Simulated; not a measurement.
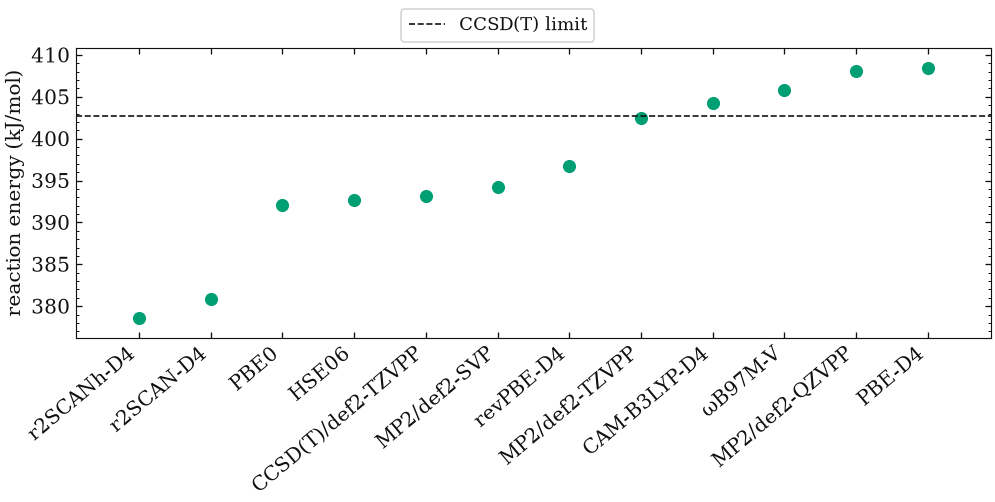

Electronic reaction energy of C₂H₉AlO (C[O+](C)[AlH3-]) → CH₂ ([CH2]) [triplet] + CH₇AlO (C[OH+][AlH3-]) (SMILES in brackets) at several levels (functionals in def2-TZVPP unless a basis is named), isolated molecules at PBE0-D4 triple-zeta geometries, minima by their frequencies, no zero-point or thermal terms. The line is frozen-core CCSD(T) at the basis limit (MP2 extrapolated from triple and quadruple zeta, plus CCSD(T) less MP2 in a smaller set). No dispersion term is added to PBE0 and HSE06. The distance of CCSD(T)/def2-TZVPP, MP2/def2-SVP, MP2/def2-TZVPP and MP2/def2-QZVPP to the limit includes basis error. The limit lies 9.5 kJ/mol from CCSD(T)/def2-TZVPP, so the line itself is uncertain by a part of that.

What range do the values span, the line included?

From 378.5 kJ/mol (r2SCANh-D4) to 408.5 kJ/mol (PBE-D4).

What do zero-point energy and temperature add?

Zero-point change −29.2 kJ/mol; at 298.15 K and 1 bar the CCSD(T) limit plus thermal terms gives an enthalpy of reaction of 380.5 and a free energy of 330.0 kJ/mol (harmonic PBE0-D4 modes, ideal gas).

Known limits of this run: other spin states of the triplet species weren't compared here.
